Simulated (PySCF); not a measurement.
## Electronic structure of C2H3F3Zn (SMILES [CH3][Zn][C](F)(F)F) in real space

```
atom    x (Å)    y (Å)    z (Å)
  Zn   0.0093  -0.0179   0.0727
   C   0.0030  -0.0356   2.0069
   H  -0.8403   0.5522   2.4032
   H   0.9335   0.3956   2.4086
   H  -0.0898  -1.0624   2.3947
   C   0.0255   0.0149  -1.9358
   F  -1.0547  -0.5779  -2.4839
   F   1.0979  -0.6100  -2.4651
   F   0.0484   1.2716  -2.4270
```

Geometry: PBE0-D3(BJ)/def2-SVP.

Theory: PBE0/def2-SVPD, SCF density, gas phase (PySCF).

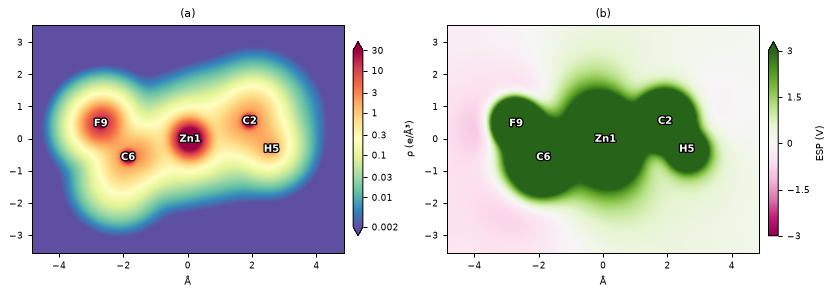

Figure 1. (a) electron density; (b) electrostatic potential on the plane of atoms Zn1, C2 and H5.

> Read the bonding off the picture.

The section cuts through Zn, C, H and F sites. C–F (1.35 Å): ρ is about 2.3 e/Å³ halfway, with its minimum of 1.8 e/Å³ about 0.5 Å from C. C–Zn (1.93 Å): the density is about 0.76 e/Å³ at the midpoint. C–H (1.10 Å): the density is about 1.9 e/Å³ at the midpoint. C–Zn (2.01 Å): the density is about 0.74 e/Å³ at the midpoint. In this plane, outside the dense part of the molecule, the potential is most negative (−0.9 V) near F9.

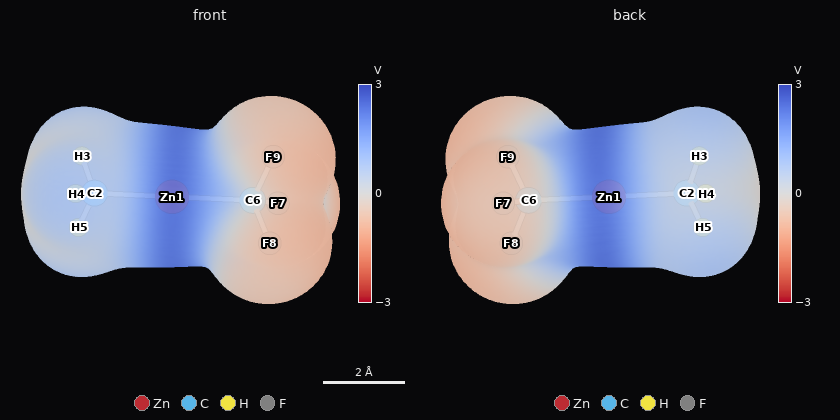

Figure 2. The molecular electrostatic potential painted on the density surface at 0.002 e/bohr³, seen from the front and from behind; red is negative and blue positive.

> Where is the surface potential most negative and most positive?

The most negative region (about −0.9 V) lies over F7, F8 and F9, the most positive (about +2.3 V) over Zn1.

> What dipole moment does the calculation give?

Its dipole moment is 2.90 D.

Timing: the TDDFT PBE0/def2-SVPD run behind this (9 atoms in its input) took 37 s (wall time) on one thread of Intel Xeon at 2.6 GHz, with a peak memory of 0.76 GiB. The host was shared with other jobs, which can slow a run.
